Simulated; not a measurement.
Molecular dynamics, with input and output: C2H8FNSi (part 2 of 5)

Continued. System: C2H8FNSi. Method: UKS PBE0-D4/STO-3G. It belongs to a series of runs on one base structure; here: dynamics from the start.

Geometry of the input (Å):
```
N  0.8413  0.8029  2.0066
C  0.3880  -0.1983  0.9632
F  1.4847  -1.0011  0.6357
C  -0.2153  0.4428  -0.3364
Si -0.6073  -0.8255  -1.6641
H  -0.0447  1.2971  2.2999
H  1.3518  1.5543  1.4657
H  -0.4019  -0.8177  1.4597
H  0.4977  1.1829  -0.7242
H  -1.1263  0.9873  -0.0565
H  -1.3004  -0.1813  -2.7543
H  -1.4537  -1.8568  -1.1138
H  0.6065  -1.4215  -2.1663
```

Log, continued:
```
md step   123: t =    61.50 fs  T =  3023.8 K  F+E_penalty+E_count = -14100.90382284 eV  E_kin = 5.081173 eV  (30 SCF iters, 3 dispersion substeps)
md step   124: t =    62.00 fs  T =  2886.5 K  F+E_penalty+E_count = -14101.03457491 eV  E_kin = 4.850436 eV  (30 SCF iters, 3 dispersion substeps)
md step   125: t =    62.50 fs  T =  3053.3 K  F+E_penalty+E_count = -14101.14189308 eV  E_kin = 5.130722 eV  (29 SCF iters, 3 dispersion substeps)
md step   126: t =    63.00 fs  T =  2976.1 K  F+E_penalty+E_count = -14101.21282101 eV  E_kin = 5.001057 eV  (29 SCF iters, 3 dispersion substeps)
md step   127: t =    63.50 fs  T =  2942.0 K  F+E_penalty+E_count = -14101.22770946 eV  E_kin = 4.943611 eV  (29 SCF iters, 3 dispersion substeps)
md step   128: t =    64.00 fs  T =  3069.7 K  F+E_penalty+E_count = -14101.19274684 eV  E_kin = 5.158258 eV  (29 SCF iters, 3 dispersion substeps)
md step   129: t =    64.50 fs  T =  2669.7 K  F+E_penalty+E_count = -14101.12017455 eV  E_kin = 4.486174 eV  (28 SCF iters, 3 dispersion substeps)
md step   130: t =    65.00 fs  T =  2860.1 K  F+E_penalty+E_count = -14101.01692695 eV  E_kin = 4.806094 eV  (28 SCF iters, 3 dispersion substeps)
md step   131: t =    65.50 fs  T =  2549.2 K  F+E_penalty+E_count = -14100.88021863 eV  E_kin = 4.283607 eV  (27 SCF iters, 3 dispersion substeps)
md step   132: t =    66.00 fs  T =  2466.5 K  F+E_penalty+E_count = -14100.72782054 eV  E_kin = 4.144635 eV  (28 SCF iters, 3 dispersion substeps)
md step   133: t =    66.50 fs  T =  2729.9 K  F+E_penalty+E_count = -14100.53975874 eV  E_kin = 4.587195 eV  (28 SCF iters, 3 dispersion substeps)
md step   134: t =    67.00 fs  T =  2758.5 K  F+E_penalty+E_count = -14100.32220374 eV  E_kin = 4.635332 eV  (25 SCF iters, 3 dispersion substeps)
md step   135: t =    67.50 fs  T =  2278.4 K  F+E_penalty+E_count = -14100.12371377 eV  E_kin = 3.828638 eV  (28 SCF iters, 3 dispersion substeps)
md step   136: t =    68.00 fs  T =  2183.3 K  F+E_penalty+E_count = -14099.94860664 eV  E_kin = 3.668774 eV  (27 SCF iters, 3 dispersion substeps)
md step   137: t =    68.50 fs  T =  2086.7 K  F+E_penalty+E_count = -14099.78243476 eV  E_kin = 3.506409 eV  (27 SCF iters, 3 dispersion substeps)
md step   138: t =    69.00 fs  T =  2141.6 K  F+E_penalty+E_count = -14099.64559452 eV  E_kin = 3.598782 eV  (27 SCF iters, 3 dispersion substeps)
md step   139: t =    69.50 fs  T =  2197.8 K  F+E_penalty+E_count = -14099.58657540 eV  E_kin = 3.693213 eV  (27 SCF iters, 3 dispersion substeps)
md step   140: t =    70.00 fs  T =  2097.4 K  F+E_penalty+E_count = -14099.59930163 eV  E_kin = 3.524457 eV  (27 SCF iters, 3 dispersion substeps)
md step   141: t =    70.50 fs  T =  2416.8 K  F+E_penalty+E_count = -14099.61987640 eV  E_kin = 4.061152 eV  (26 SCF iters, 3 dispersion substeps)
md step   142: t =    71.00 fs  T =  2786.6 K  F+E_penalty+E_count = -14099.69213642 eV  E_kin = 4.682489 eV  (26 SCF iters, 3 dispersion substeps)
md step   143: t =    71.50 fs  T =  3125.3 K  F+E_penalty+E_count = -14099.86297524 eV  E_kin = 5.251739 eV  (27 SCF iters, 3 dispersion substeps)
md step   144: t =    72.00 fs  T =  3417.8 K  F+E_penalty+E_count = -14100.07835696 eV  E_kin = 5.743209 eV  (26 SCF iters, 3 dispersion substeps)
md step   145: t =    72.50 fs  T =  3131.9 K  F+E_penalty+E_count = -14100.27780668 eV  E_kin = 5.262703 eV  (26 SCF iters, 3 dispersion substeps)
md step   146: t =    73.00 fs  T =  3091.7 K  F+E_penalty+E_count = -14100.43212153 eV  E_kin = 5.195169 eV  (27 SCF iters, 3 dispersion substeps)
md step   147: t =    73.50 fs  T =  3062.2 K  F+E_penalty+E_count = -14100.55797235 eV  E_kin = 5.145675 eV  (26 SCF iters, 3 dispersion substeps)
md step   148: t =    74.00 fs  T =  3427.1 K  F+E_penalty+E_count = -14100.64711272 eV  E_kin = 5.758787 eV  (26 SCF iters, 3 dispersion substeps)
md step   149: t =    74.50 fs  T =  3503.8 K  F+E_penalty+E_count = -14100.66112524 eV  E_kin = 5.887715 eV  (26 SCF iters, 3 dispersion substeps)
md step   150: t =    75.00 fs  T =  3366.8 K  F+E_penalty+E_count = -14100.61215989 eV  E_kin = 5.657438 eV  (26 SCF iters, 3 dispersion substeps)
md step   151: t =    75.50 fs  T =  3432.5 K  F+E_penalty+E_count = -14100.52130817 eV  E_kin = 5.767878 eV  (26 SCF iters, 3 dispersion substeps)
md step   152: t =    76.00 fs  T =  3237.6 K  F+E_penalty+E_count = -14100.39817650 eV  E_kin = 5.440387 eV  (26 SCF iters, 3 dispersion substeps)
md step   153: t =    76.50 fs  T =  2668.5 K  F+E_penalty+E_count = -14100.27784154 eV  E_kin = 4.484089 eV  (25 SCF iters, 3 dispersion substeps)
md step   154: t =    77.00 fs  T =  2425.0 K  F+E_penalty+E_count = -14100.17215109 eV  E_kin = 4.074860 eV  (27 SCF iters, 3 dispersion substeps)
md step   155: t =    77.50 fs  T =  2670.4 K  F+E_penalty+E_count = -14100.05405972 eV  E_kin = 4.487249 eV  (26 SCF iters, 3 dispersion substeps)
md step   156: t =    78.00 fs  T =  3033.3 K  F+E_penalty+E_count = -14099.92307328 eV  E_kin = 5.097124 eV  (27 SCF iters, 3 dispersion substeps)
md step   157: t =    78.50 fs  T =  2928.0 K  F+E_penalty+E_count = -14099.78032595 eV  E_kin = 4.920129 eV  (27 SCF iters, 3 dispersion substeps)
md step   158: t =    79.00 fs  T =  2371.7 K  F+E_penalty+E_count = -14099.64471195 eV  E_kin = 3.985420 eV  (27 SCF iters, 3 dispersion substeps)
md step   159: t =    79.50 fs  T =  2327.7 K  F+E_penalty+E_count = -14099.53840745 eV  E_kin = 3.911379 eV  (27 SCF iters, 3 dispersion substeps)
md step   160: t =    80.00 fs  T =  2314.6 K  F+E_penalty+E_count = -14099.43955268 eV  E_kin = 3.889362 eV  (27 SCF iters, 3 dispersion substeps)
md step   161: t =    80.50 fs  T =  2308.6 K  F+E_penalty+E_count = -14099.36753376 eV  E_kin = 3.879396 eV  (27 SCF iters, 3 dispersion substeps)
md step   162: t =    81.00 fs  T =  2388.0 K  F+E_penalty+E_count = -14099.32895572 eV  E_kin = 4.012780 eV  (27 SCF iters, 3 dispersion substeps)
md step   163: t =    81.50 fs  T =  2008.1 K  F+E_penalty+E_count = -14099.29777923 eV  E_kin = 3.374388 eV  (27 SCF iters, 3 dispersion substeps)
md step   164: t =    82.00 fs  T =  2126.6 K  F+E_penalty+E_count = -14099.28549951 eV  E_kin = 3.573569 eV  (27 SCF iters, 3 dispersion substeps)
md step   165: t =    82.50 fs  T =  1933.0 K  F+E_penalty+E_count = -14099.29733360 eV  E_kin = 3.248113 eV  (27 SCF iters, 3 dispersion substeps)
md step   166: t =    83.00 fs  T =  1970.6 K  F+E_penalty+E_count = -14099.32681678 eV  E_kin = 3.311332 eV  (27 SCF iters, 3 dispersion substeps)
md step   167: t =    83.50 fs  T =  2040.0 K  F+E_penalty+E_count = -14099.36180275 eV  E_kin = 3.428004 eV  (27 SCF iters, 3 dispersion substeps)
md step   168: t =    84.00 fs  T =  2152.8 K  F+E_penalty+E_count = -14099.38108644 eV  E_kin = 3.617479 eV  (27 SCF iters, 3 dispersion substeps)
md step   169: t =    84.50 fs  T =  2366.0 K  F+E_penalty+E_count = -14099.40195431 eV  E_kin = 3.975766 eV  (27 SCF iters, 3 dispersion substeps)
md step   170: t =    85.00 fs  T =  2603.4 K  F+E_penalty+E_count = -14099.44321247 eV  E_kin = 4.374711 eV  (27 SCF iters, 3 dispersion substeps)
md step   171: t =    85.50 fs  T =  2673.8 K  F+E_penalty+E_count = -14099.46700321 eV  E_kin = 4.493013 eV  (27 SCF iters, 3 dispersion substeps)
md step   172: t =    86.00 fs  T =  2845.9 K  F+E_penalty+E_count = -14099.46327495 eV  E_kin = 4.782139 eV  (27 SCF iters, 3 dispersion substeps)
md step   173: t =    86.50 fs  T =  3390.9 K  F+E_penalty+E_count = -14099.42136362 eV  E_kin = 5.697974 eV  (27 SCF iters, 3 dispersion substeps)
md step   174: t =    87.00 fs  T =  3424.8 K  F+E_penalty+E_count = -14099.32129969 eV  E_kin = 5.754908 eV  (28 SCF iters, 3 dispersion substeps)
md step   175: t =    87.50 fs  T =  3649.1 K  F+E_penalty+E_count = -14099.19163231 eV  E_kin = 6.131801 eV  (27 SCF iters, 3 dispersion substeps)
md step   176: t =    88.00 fs  T =  2925.0 K  F+E_penalty+E_count = -14099.05373761 eV  E_kin = 4.915163 eV  (28 SCF iters, 3 dispersion substeps)
md step   177: t =    88.50 fs  T =  3066.1 K  F+E_penalty+E_count = -14098.92043831 eV  E_kin = 5.152284 eV  (28 SCF iters, 3 dispersion substeps)
md step   178: t =    89.00 fs  T =  3225.0 K  F+E_penalty+E_count = -14098.79323631 eV  E_kin = 5.419182 eV  (28 SCF iters, 3 dispersion substeps)
md step   179: t =    89.50 fs  T =  3179.6 K  F+E_penalty+E_count = -14098.68488647 eV  E_kin = 5.342944 eV  (29 SCF iters, 3 dispersion substeps)
md step   180: t =    90.00 fs  T =  3232.2 K  F+E_penalty+E_count = -14098.61712226 eV  E_kin = 5.431405 eV  (29 SCF iters, 3 dispersion substeps)
md step   181: t =    90.50 fs  T =  3300.8 K  F+E_penalty+E_count = -14098.59175812 eV  E_kin = 5.546621 eV  (29 SCF iters, 3 dispersion substeps)
md step   182: t =    91.00 fs  T =  2999.9 K  F+E_penalty+E_count = -14098.59377272 eV  E_kin = 5.040986 eV  (29 SCF iters, 3 dispersion substeps)
md step   183: t =    91.50 fs  T =  3139.1 K  F+E_penalty+E_count = -14098.60738848 eV  E_kin = 5.274876 eV  (30 SCF iters, 3 dispersion substeps)
md step   184: t =    92.00 fs  T =  2972.7 K  F+E_penalty+E_count = -14098.61774179 eV  E_kin = 4.995346 eV  (30 SCF iters, 3 dispersion substeps)
md step   185: t =    92.50 fs  T =  2797.8 K  F+E_penalty+E_count = -14098.62668739 eV  E_kin = 4.701392 eV  (30 SCF iters, 3 dispersion substeps)
md step   186: t =    93.00 fs  T =  3159.9 K  F+E_penalty+E_count = -14098.68144624 eV  E_kin = 5.309749 eV  (30 SCF iters, 3 dispersion substeps)
md step   187: t =    93.50 fs  T =  3037.6 K  F+E_penalty+E_count = -14098.76463431 eV  E_kin = 5.104306 eV  (29 SCF iters, 3 dispersion substeps)
md step   188: t =    94.00 fs  T =  2829.7 K  F+E_penalty+E_count = -14098.84090946 eV  E_kin = 4.754981 eV  (29 SCF iters, 3 dispersion substeps)
md step   189: t =    94.50 fs  T =  2535.3 K  F+E_penalty+E_count = -14098.92309950 eV  E_kin = 4.260235 eV  (28 SCF iters, 3 dispersion substeps)
md step   190: t =    95.00 fs  T =  2261.0 K  F+E_penalty+E_count = -14099.02378633 eV  E_kin = 3.799328 eV  (29 SCF iters, 3 dispersion substeps)
md step   191: t =    95.50 fs  T =  2178.5 K  F+E_penalty+E_count = -14099.13994621 eV  E_kin = 3.660711 eV  (27 SCF iters, 3 dispersion substeps)
md step   192: t =    96.00 fs  T =  2074.4 K  F+E_penalty+E_count = -14099.26526788 eV  E_kin = 3.485707 eV  (28 SCF iters, 3 dispersion substeps)
md step   193: t =    96.50 fs  T =  2026.9 K  F+E_penalty+E_count = -14099.37658178 eV  E_kin = 3.406033 eV  (28 SCF iters, 3 dispersion substeps)
md step   194: t =    97.00 fs  T =  1967.7 K  F+E_penalty+E_count = -14099.45794396 eV  E_kin = 3.306530 eV  (28 SCF iters, 3 dispersion substeps)
md step   195: t =    97.50 fs  T =  2083.7 K  F+E_penalty+E_count = -14099.53094272 eV  E_kin = 3.501370 eV  (29 SCF iters, 3 dispersion substeps)
md step   196: t =    98.00 fs  T =  1970.3 K  F+E_penalty+E_count = -14099.59989389 eV  E_kin = 3.310796 eV  (27 SCF iters, 3 dispersion substeps)
md step   197: t =    98.50 fs  T =  2076.7 K  F+E_penalty+E_count = -14099.66661675 eV  E_kin = 3.489619 eV  (27 SCF iters, 3 dispersion substeps)
md step   198: t =    99.00 fs  T =  2360.4 K  F+E_penalty+E_count = -14099.73231465 eV  E_kin = 3.966312 eV  (27 SCF iters, 3 dispersion substeps)
md step   199: t =    99.50 fs  T =  2456.3 K  F+E_penalty+E_count = -14099.77605055 eV  E_kin = 4.127476 eV  (27 SCF iters, 3 dispersion substeps)
md step   200: t =   100.00 fs  T =  2442.8 K  F+E_penalty+E_count = -14099.79471879 eV  E_kin = 4.104889 eV  (27 SCF iters, 3 dispersion substeps)
md step   201: t =   100.50 fs  T =  2476.2 K  F+E_penalty+E_count = -14099.79703839 eV  E_kin = 4.160963 eV  (27 SCF iters, 3 dispersion substeps)
md step   202: t =   101.00 fs  T =  2802.5 K  F+E_penalty+E_count = -14099.81461849 eV  E_kin = 4.709232 eV  (27 SCF iters, 3 dispersion substeps)
md step   203: t =   101.50 fs  T =  2480.7 K  F+E_penalty+E_count = -14099.84870170 eV  E_kin = 4.168563 eV  (27 SCF iters, 3 dispersion substeps)
md step   204: t =   102.00 fs  T =  2886.8 K  F+E_penalty+E_count = -14099.87812419 eV  E_kin = 4.850926 eV  (27 SCF iters, 3 dispersion substeps)
md step   205: t =   102.50 fs  T =  2887.8 K  F+E_penalty+E_count = -14099.89130993 eV  E_kin = 4.852568 eV  (27 SCF iters, 3 dispersion substeps)
md step   206: t =   103.00 fs  T =  2929.0 K  F+E_penalty+E_count = -14099.86462625 eV  E_kin = 4.921774 eV  (27 SCF iters, 3 dispersion substeps)
md step   207: t =   103.50 fs  T =  2804.2 K  F+E_penalty+E_count = -14099.79623357 eV  E_kin = 4.712056 eV  (27 SCF iters, 3 dispersion substeps)
md step   208: t =   104.00 fs  T =  2822.7 K  F+E_penalty+E_count = -14099.69426496 eV  E_kin = 4.743291 eV  (28 SCF iters, 3 dispersion substeps)
these checks for a lower state are left out or cut short: starts, cluster_reference, orbital_swaps, neighbouring_geometries, increment
546 factors; integrals over basis functions are off by at most 3.8e-5 eV
mean field evaluation 1632: about -14099.3766 eV, gradient 9.5e-6 eV
mean field -14099.37659827 eV, -518.1425330857 hartree, gradient 9.5e-6 eV, S^2 0.000000; 0 other end points of the search recorded, 0 dependent functions left out
the calculation of the forces begins
reference -14099.37661521 eV, -518.1425337083 hartree; 25, 25 occupied and 12, 12 virtual orbitals, 546 factors
546 factors; integrals over basis functions are off by at most 3.8e-5 eV
mean field -14099.37659827 eV, -518.1425330857 hartree, gradient 9.5e-6 eV, S^2 0.000000; 1 other end points of the search recorded, 0 dependent functions left out
the calculation of the forces begins
reference -14099.37661521 eV, -518.1425337083 hartree; 25, 25 occupied and 12, 12 virtual orbitals, 546 factors
md step   209: t =   104.50 fs  T =  2840.6 K  F+E_penalty+E_count = -14099.58298298 eV  E_kin = 4.773347 eV  (26 SCF iters, 3 dispersion substeps)
```

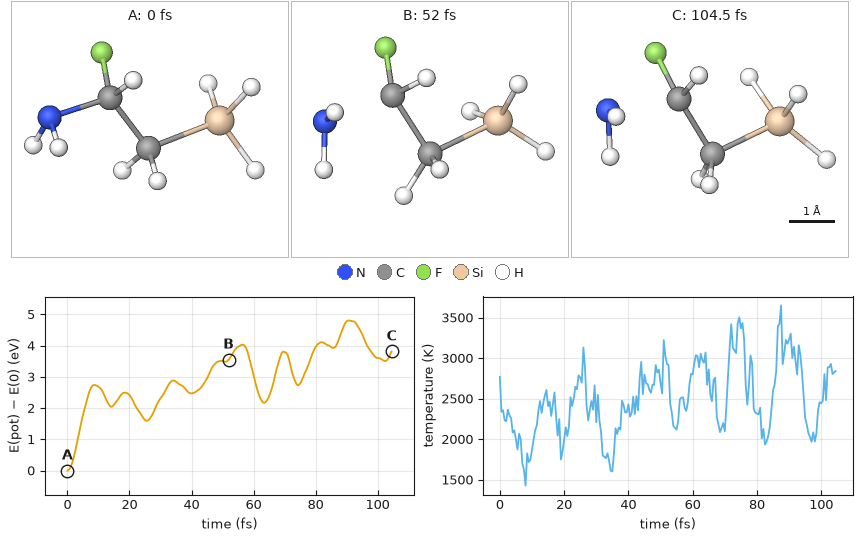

Frames of the molecular dynamics (ball-and-stick, seen at a tilt) above the curves, on which the letters mark them. The trajectory kept here has 210 frames over 104.5 fs. The temperature starts at 2769 K, ranges from 1428 to 3649 K and averages 2668 K over the second half. The potential energy ends 3.811 eV above its first value. After an unweighted best fit of the last frame on the first, the root-mean-square displacement is 0.39 Å, and H6 has moved furthest (0.72 Å).

```
Total energy: -14099.58299992 eV, -518.1501182065 hartree
Atom 0 at     1.584473     0.346010     1.769319 Å, force    -5.553900     1.132993     0.138124 eV/Å
Atom 1 at     0.550272    -0.232459     0.552907 Å, force     6.158695    -1.337174     2.753078 eV/Å
Atom 2 at     1.751002    -0.782337    -0.071195 Å, force    -2.759981    -0.082616    -1.453196 eV/Å
Atom 3 at    -0.305458     0.862739    -0.239945 Å, force     1.370156     2.963066    -0.492390 eV/Å
Atom 4 at    -1.005400    -0.080705    -1.623359 Å, force     0.663226    -0.150022    -1.206290 eV/Å
Atom 5 at     0.915886     0.094715     2.703617 Å, force     1.812522     1.620325    -2.417387 eV/Å
Atom 6 at     1.296026     1.404625     1.503851 Å, force     0.880351    -1.432938     1.897763 eV/Å
Atom 7 at    -0.003481    -1.130053     1.132925 Å, force     0.223465     2.189853    -2.081882 eV/Å
Atom 8 at     0.158961     1.781409    -1.025131 Å, force    -0.217566    -2.867621     4.383884 eV/Å
Atom 9 at    -0.878716     1.271649     0.640937 Å, force    -0.218692     0.222626    -1.711149 eV/Å
Atom 10 at    -2.033396     0.526957    -2.460495 Å, force     0.658110     0.056390    -0.035884 eV/Å
Atom 11 at    -1.559845    -1.089054    -0.909948 Å, force    -1.506478    -2.643415     0.643517 eV/Å
Atom 12 at     0.310076    -0.547645    -2.161515 Å, force    -1.509908     0.328532    -0.418190 eV/Å
Dipole moment:    -0.590692     0.233879    -0.157408 e Å
```

Trajectory as extended XYZ (Å, eV, eV/Å), 59 of the 210 frames kept, from step=0 to step=209:
```
13
Properties=species:S:1:pos:R:3:forces:R:3 step=0 time_fs=0.0 energy=-14103.39386 temperature=2769.2
N     0.8413    0.8029    2.0066    0.0066   0.0099  -0.0080
C     0.3880   -0.1983    0.9632    0.0078  -0.0151  -0.0013
F     1.4847   -1.0011    0.6357   -0.0168   0.0121   0.0021
C    -0.2153    0.4428   -0.3364    0.0065   0.0043   0.0036
Si   -0.6073   -0.8255   -1.6641    0.0005  -0.0158  -0.0074
H    -0.0447    1.2971    2.2999   -0.0003  -0.0010  -0.0026
H     1.3518    1.5543    1.4657   -0.0076  -0.0101   0.0068
H    -0.4019   -0.8177    1.4597    0.0046   0.0035  -0.0033
H     0.4977    1.1829   -0.7242   -0.0012  -0.0011   0.0000
H    -1.1263    0.9873   -0.0565   -0.0011   0.0012   0.0019
H    -1.3004   -0.1813   -2.7543    0.0029  -0.0009   0.0072
H    -1.4537   -1.8568   -1.1138    0.0059   0.0083  -0.0029
H     0.6065   -1.4215   -2.1663   -0.0078   0.0047   0.0038
13
Properties=species:S:1:pos:R:3:forces:R:3 step=4 time_fs=2.0 energy=-14102.98030 temperature=2222.8
N     0.8798    0.7748    1.9591   -3.3237   0.0929   3.0678
C     0.3806   -0.2292    0.9714   -0.9793   2.5992  -1.2360
F     1.4628   -0.9761    0.6589    1.2796  -1.7262  -0.7585
C    -0.2437    0.4800   -0.3498    3.2938  -1.8757  -0.4593
Si   -0.6124   -0.8216   -1.6569    0.8280   0.4669  -0.9360
H    -0.0486    1.2677    2.3128    1.9259  -0.9381  -0.4949
H     1.3358    1.5411    1.4753    1.0225   1.3412  -1.4688
H    -0.4371   -0.7799    1.4759   -0.1755  -0.5131   0.1838
H     0.5337    1.1820   -0.7732   -1.0596  -0.4647   0.7041
H    -1.1121    0.9798   -0.0419   -1.7405   1.3449   0.4347
H    -1.3267   -0.2194   -2.7682    0.1433  -0.0638   0.1433
H    -1.4187   -1.8357   -1.1191   -0.7186  -0.7695   0.5177
H     0.6026   -1.4738   -2.1701   -0.4959   0.5061   0.3019
13
Properties=species:S:1:pos:R:3:forces:R:3 step=7 time_fs=3.5 energy=-14102.30212 temperature=2261.7
N     0.8949    0.7391    1.9331   -3.6783   1.6896   4.4382
C     0.3845   -0.2365    0.9745   -3.0106   3.6190  -1.7847
F     1.4386   -0.9577    0.6714    2.9667  -3.3440  -1.6023
C    -0.2700    0.5068   -0.3533    6.0776  -2.9222  -1.3166
Si   -0.6161   -0.8180   -1.6488    1.7644   1.0792  -1.7437
H    -0.0458    1.2270    2.3243    2.5020  -1.2096  -0.6474
H     1.3225    1.5392    1.4737    1.0073   1.1719  -1.5019
H    -0.4481   -0.7517    1.4868   -0.2524  -0.7563   0.1803
H     0.5675    1.1836   -0.8012   -2.1077  -0.8280   1.2332
H    -1.1081    0.9795   -0.0222   -3.0893   2.3231   0.9013
H    -1.3285   -0.2438   -2.7853    0.2303  -0.1201   0.2843
H    -1.3936   -1.8095   -1.1205   -1.4572  -1.6215   1.0112
H     0.6126   -1.5111   -2.1607   -0.9529   0.9190   0.5480
13
Properties=species:S:1:pos:R:3:forces:R:3 step=11 time_fs=5.5 energy=-14101.42236 temperature=1873.5
N     0.9080    0.6968    1.9092   -3.2048   4.4187   5.7486
C     0.3789   -0.2208    0.9762   -4.3521   3.0360  -2.8773
F     1.4068   -0.9481    0.6882    4.2188  -4.6554  -2.4692
C    -0.2944    0.5262   -0.3499    8.3019  -3.1062  -2.2310
Si   -0.6208   -0.8012   -1.6330    2.4662   1.1310  -2.8127
H    -0.0466    1.1526    2.3358    2.8872  -1.0437  -0.5958
H     1.3000    1.5457    1.4627    0.6177   0.3804  -1.0187
H    -0.4488   -0.7212    1.4901   -0.6896  -0.9779   0.2994
H     0.5974    1.1869   -0.8390   -3.0974  -1.1271   1.8535
H    -1.1128    0.9808   -0.0018   -4.0369   3.0433   1.2572
H    -1.3439   -0.2574   -2.8008    0.4499  -0.2376   0.6461
H    -1.3626   -1.7783   -1.0976   -2.1262  -2.3413   1.4394
H     0.6171   -1.5619   -2.1419   -1.4346   1.4797   0.7606
```

Timing: the PBE0-D4/STO-3G dynamics run behind this (13 atoms in its input) took 13 min of wall time on one thread of Arm Neoverse V1. Command: `dft run input.yaml --threads 1 --pin off --max-ram 2048MiB --backend cpu --events-out ev --progress --plain --runs-dir out`. The host was shared, so the time is rough. The program was a development build.
